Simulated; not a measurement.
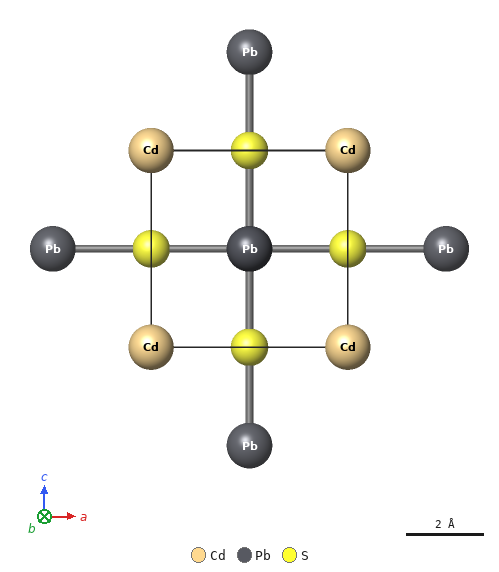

Starting structure of solid CdPbS$_{3}$ (built on the cubic perovskite type). Style: ball-and-stick. Shown: the cell of the calculation, along the b axis.

All numbers below come from an electronic-structure code, DFT, PBEsol, plane waves, PAW.

Input file:
```yaml
crystal:
  lattice:
    - [5.1635525, 0.0, 0.0]
    - [0.0, 5.1635525, 0.0]
    - [0.0, 0.0, 5.1635525]
  atoms:
    - { symbol: Cd, position: [0.0, 0.0, 0.0] }
    - { symbol: Pb, position: [0.5, 0.5, 0.5] }
    - { symbol: S, position: [0.5, 0.5, 0.0] }
    - { symbol: S, position: [0.5, 0.0, 0.5] }
    - { symbol: S, position: [0.0, 0.5, 0.5] }
kpoints:
  mp_grid: { grid: [4, 4, 4] }
hamiltonian:
  xc: pbesol
scf:
  occupations: { method: fermi_dirac, width: 0.03 }
relax:
  f_tol: 0.01
  cell: {}
  max_steps: 120
```

Command:
```bash
dft run input.yaml --threads 2 --pin off --max-ram 2211MiB --backend cpu --events-out ev --progress --plain --runs-dir out
```

Predict the outcome.

Over 1 accepted move (2 points after the start) the energy falls by 23.8 meV per cell of the calculation. All forces vanish by symmetry, so only the cell relaxes. The pressure goes from −1.55 to −0.03 GPa. The SCF was repeated once at an unchanged geometry on a basis and grid sized afresh for the cell, which shifted the energy by 0.4 meV per cell of the calculation at most. The atoms keep their places relative to the cell (all moves are under 0.005 Å). Cell: a = b = c 5.164 → 5.104 Å (−1.1 %). Volume −3.4 %. Among the contacts that change: Pb2–S3 2.582 → 2.552 Å. The space group stays Pm-3m (No. 221).

History of the run:

```tsv
step	E − E(0), meV/atom	pressure, GPa	volume, Å³/atom	note
0	0.00	-1.55	27.534	
1	-4.84	-0.03	26.596	
2	-4.75	-0.03	26.596	same geometry, new basis
```

The structure at the end:

```
Cd Pb S
1.0
     5.10419    0.00000    0.00000
     0.00000    5.10419    0.00000
     0.00000    0.00000    5.10419
Cd Pb S
1 1 3
Direct
  0.00000 0.00000 0.00000
  0.50000 0.50000 0.50000
  0.50000 0.50000 0.00000
  0.50000 0.00000 0.50000
  0.00000 0.50000 0.50000
```

After the run, drawn alike:

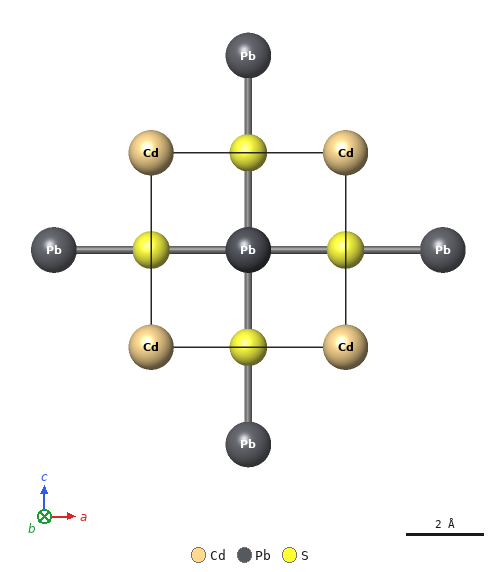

The PBEsol relaxation behind this (5 atoms in its input) took 4.2 s on 2 threads of Arm Neoverse V2, with a peak memory of 0.43 GiB. The host was shared with other jobs. The program was a development build.
